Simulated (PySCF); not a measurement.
C2H6NSi2 (SMILES N#C[SiH]C[SiH3]) (doublet)

| atom | x (Å) | y (Å) | z (Å) |
| --- | --- | --- | --- |
| N | 3.1128 | 1.5270 | -0.6540 |
| C | 2.3548 | 0.8921 | -0.0567 |
| Si | 1.3068 | -0.2791 | 0.8782 |
| C | -0.1486 | -0.9869 | -0.0973 |
| Si | -1.5781 | 0.2498 | -0.3833 |
| H | 1.0802 | 0.1460 | 2.2521 |
| H | -0.5371 | -1.8616 | 0.4265 |
| H | 0.2060 | -1.3421 | -1.0659 |
| H | -2.6425 | -0.4155 | -1.1354 |
| H | -1.0648 | 1.4042 | -1.1168 |
| H | -2.0841 | 0.6686 | 0.9265 |

Geometry: GFN2-xTB.

Method: UKS B3LYP, pcH-1 on C H N Si, non-relativistic, mean-field spin-orbit, GIAO in PySCF.

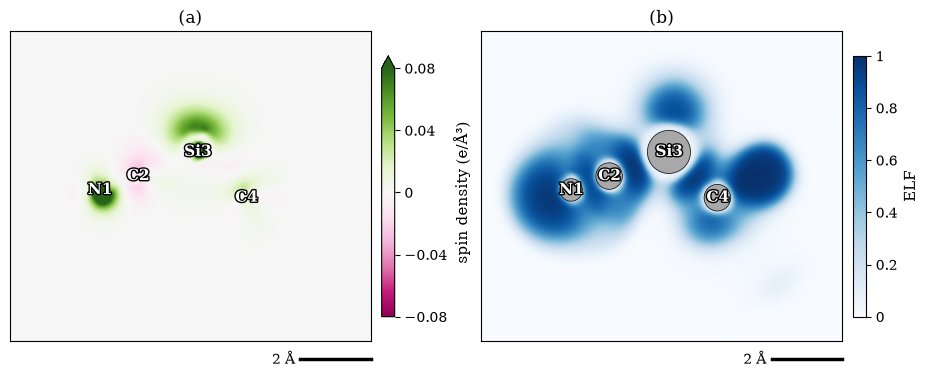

Figure 1. (a) spin density; (b) electron localisation function on the plane of atoms C2, Si3 and C4. Grey discs cover the atomic cores in the ELF map.

Question: What do the fields say about this system?

Answer: The plane passes through N, C and Si nuclei.
C–N (1.16 Å): the ELF peaks at about 0.85 between the atoms; a short, multiple covalent bond.
C–Si (1.83 Å): the ELF peaks at about 0.95 between the atoms (localised, covalent bonding).
C–Si (1.89 Å): the ELF peaks at about 0.95 between the atoms, as expected for localised, covalent bonding.
The ELF also peaks beside N1, away from the bonds: non-bonding electrons, paired or unpaired.
The unpaired spin (1 electron) lies mostly on Si3 (about 0.7) and N1 (about 0.1), in electrons by Hirshfeld's partition.

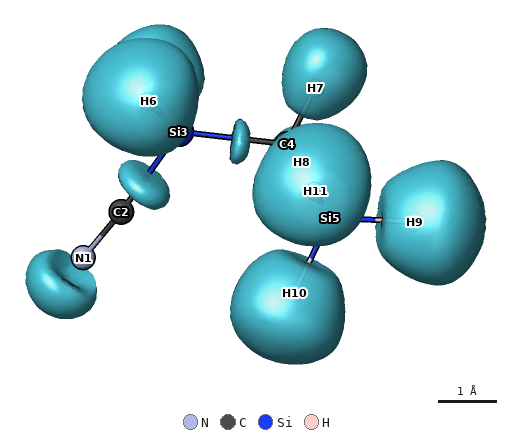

Figure 2. Isosurface of the ELF at 0.9 (cyan), seen at a tilt. Only the valence region is drawn (cores and ρ < 0.01 e/Å³ removed).

Question: Describe the localisation domains.

Answer: The ELF exceeds this value in three regions between bonded C–Si atoms (shared pairs), six regions around hydrogen nuclei, one lobe on N, pointing away from the bonds (non-bonding electrons) and one lobe on Si, pointing away from the bonds (non-bonding electrons).

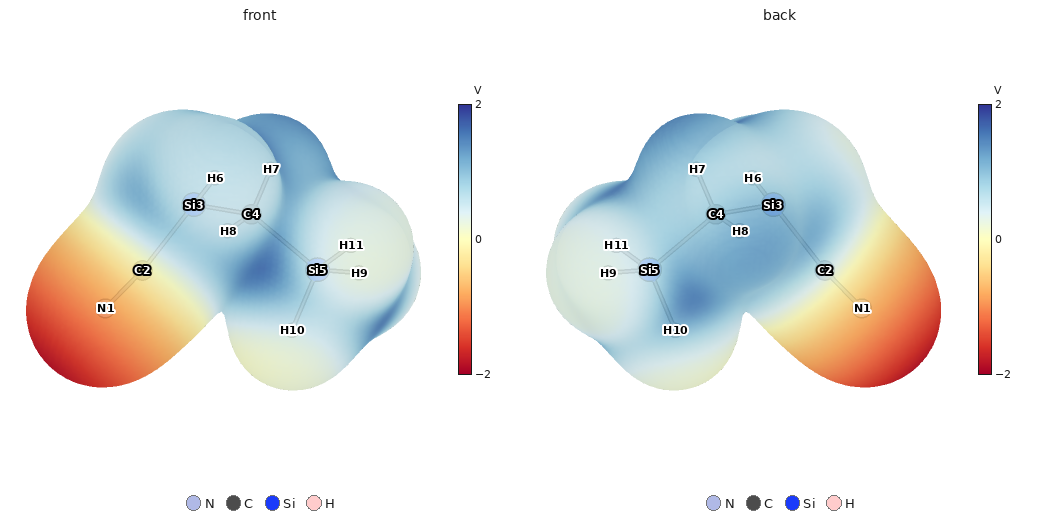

Figure 3. The electrostatic potential painted on the density surface at 0.002 e/bohr³, seen from the front and from behind; red is negative and blue positive.

Question: Where is the surface potential most negative and most positive?

Answer: The most negative region (about −1.8 V) lies over N1, the most positive (about +1.6 V) over Si3 and Si5. N1 is a likely acceptor of a hydrogen bond.

The PySCF run behind this (11 atoms in its input) took 37 s of wall time on one thread of Arm Neoverse V1, with a peak memory of 0.67 GiB. The host was shared with other jobs, which can slow a run.
